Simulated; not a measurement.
# Infrared lines of MgS

A single layer of MgS with a square cell, 2.9 Å from its lowest to its highest nuclei; a = 3.588 Å in the plane. Zone-centre modes computed with PBE by linear response. Each line is drawn with a width of 10 cm⁻¹, chosen for the plot; the lines are those of transverse modes.

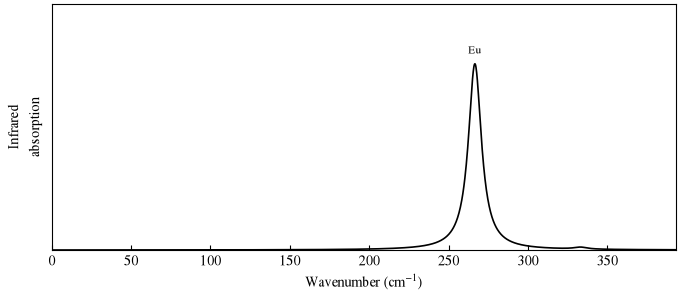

The primitive cell has four atoms, so there are 9 optical modes at the zone centre; they fall on six frequencies. The strongest infrared line is the Eu one at 266.6 cm⁻¹.

| frequency (cm⁻¹) | modes | symmetry | infrared (strongest = 100) |
| --- | --- | --- | --- |
| 133.0 | 2 | Eg | 0 |
| 205.6 | 1 | A1g | 0 |
| 238.2 | 1 | A1g | 0 |
| 266.6 | 2 | Eu | 100 |
| 278.7 | 2 | Eg | 0 |
| 333.2 | 1 | A2u | 1.1 |

Run time: 35 s on 8 threads of Arm Neoverse V1, shared host (DFPT phonons, PBE, MgS, 4 atoms, k-mesh 8×8×1, cutoff 420 eV).
